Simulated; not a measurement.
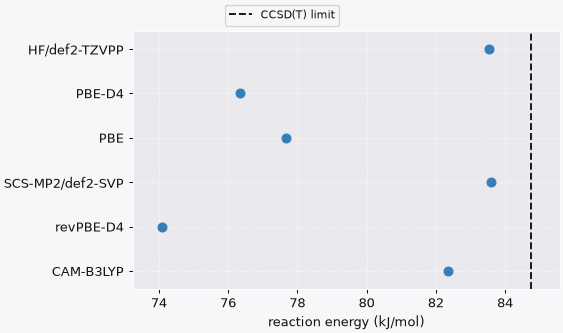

Electronic reaction energy of Ge₂H₅OF ([OH][GeH]([F])[GeH3]) + CH₆AlClOSi ([CH3][Al]([Cl])[O][SiH3]) → Ge₂H₄OClF ([OH][Ge]([F])([Cl])[GeH3]) + CH₇AlOSi ([CH3][AlH][O][SiH3]) (SMILES in brackets) at several levels (functionals in def2-TZVPP unless a basis is named), isolated molecules at PBE0-D4 triple-zeta geometries, minima by their frequencies, no zero-point or thermal terms. The line is frozen-core CCSD(T) at the basis limit (MP2 extrapolated from triple and quadruple zeta, plus CCSD(T) less MP2 in a smaller set). No dispersion term is added to PBE and CAM-B3LYP. The distance of SCS-MP2/def2-SVP to the limit includes basis error.

What range do the values span, the line included?

From 74.1 kJ/mol (revPBE-D4) to 84.7 kJ/mol (CCSD(T) limit).

Give the values.

```
           level  kJ/mol  less CCSD(T) limit
   HF/def2-TZVPP    83.5                −1.2
          PBE-D4    76.3                −8.4
             PBE    77.7                −7.1
SCS-MP2/def2-SVP    83.6                −1.2
       revPBE-D4    74.1               −10.6
       CAM-B3LYP    82.3                −2.4
   CCSD(T) limit    84.7                 0.0
```

Note: no scalar relativity up to krypton; outer-core shells are correlated without core-valence functions, which makes the correlated values less sure; one conformer of each flexible molecule.
